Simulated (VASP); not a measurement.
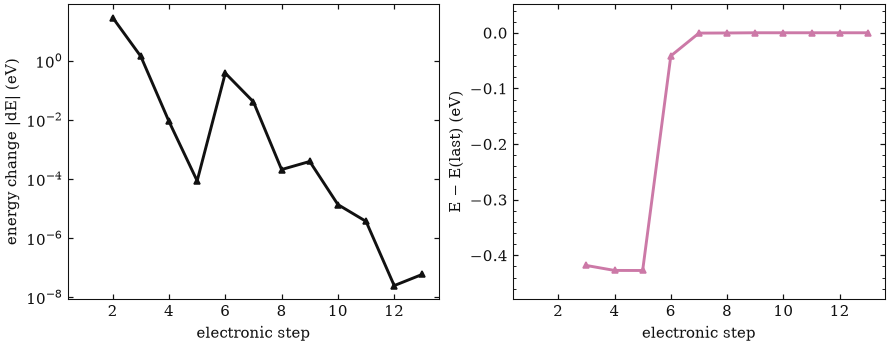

The plot shows the electronic steps of a calculation: energy change |dE|, free energy less its last value. The first two energies lie far off the scale and aren't drawn.

MgS (2 atoms in the cell), run with VASP.

INCAR
```
ENCUT = 520.000000
SIGMA = 0.020000
EDIFF = 1.00e-07
GGA = PE
PREC = Accurate
IBRION = -1
ISIF = 2
ISMEAR = -1
NBANDS = 11
NSW = 0
LASPH = .TRUE.
LCHARG = .FALSE.
LWAVE = .FALSE.
LREAL = .FALSE.
IVDW = 10
NELM = 61
```

KPOINTS
```
KPOINTS created by Atomic Simulation Environment
0
Gamma
8 8 8
0 0 0
```

POSCAR
```
Mg S
 1.0000000000000000
     0.0000000000000000    2.6795634751000001    2.5593409339000002
     2.6795634751000001    0.0000000000000000    2.5593409339000002
     2.6795634751000001    2.6795634751000001    0.0000000000000000
 Mg  S
   1   1
Cartesian
  0.0000000000000000  0.0000000000000000  0.0000000000000000
  2.6795634750999997  2.6795634750999997  2.5593409339000002
```

Was self-consistency reached?

Answer. Converged, in 13 steps. The energy change falls unevenly and jumps up by a factor of two or more twice on the way down, most sharply at step 6 (by about 4 orders of magnitude). The jump at step 6 comes where the charge density, held fixed for the first 5 steps, starts to be updated.

What is the energy change at the start and at the end?

Answer. It starts near 30 and ends near 6 × 10⁻⁸ eV.

Time and hardware: the VASP run behind this (2 atoms in its input) took 21 s (wall time) on one MPI rank of Intel Xeon Platinum 8488C. Launch command: `mpirun -np 1 vasp_std`. The host was shared with other jobs.
